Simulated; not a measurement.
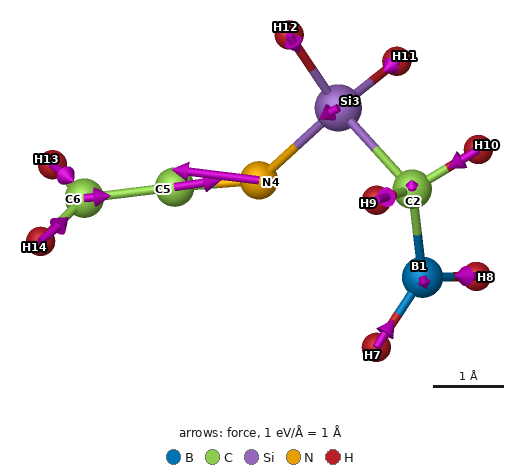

Starting geometry of C3H8BNSi with the computed forces as purple arrows. The picture is a ball-and-stick view, seen at a tilt.

The start comes from PBE-D4/def2-SVP.

These are results of an electronic-structure code, RKS PBE0-D4/def2-TZVP, not measurements. Set-up: force threshold 0.005 eV/Å; at most 150 steps.

### What follows when this structure is relaxed?

It isn't relaxed: the largest force vector, on N4, is 1.26 eV/Å. The final displacements have little in common with the starting forces (cosine between the two patterns 0.14). Over 18 accepted moves (20 points after the start) the energy falls by 8.80 kJ/mol. The largest force component goes from 1.1 to 0.0016 eV/Å. The line search rejected the trial steps at points 2, 8 of the run, counted from 0. The largest move after the best rigid fit is that of H8, 0.42 Å. Largest moves by element: H 0.42 Å, B 0.19 Å, Si 0.15 Å, C 0.15 Å, N 0.13 Å. Some distances before and after: Si3–N4 1.769 → 1.742 Å, B1–H7 1.217 → 1.196 Å, Si3–H12 1.509 → 1.489 Å, C6–H13 1.099 → 1.081 Å. Among the angles between lasting bonds that change: Si3–N4–C5 139.2° → 134.5°, B1–C2–Si3 103.1° → 107.3°, C2–Si3–N4 106.0° → 108.3°. Cost: 100 s on 4 threads of Arm Neoverse V1, with other jobs on the host.
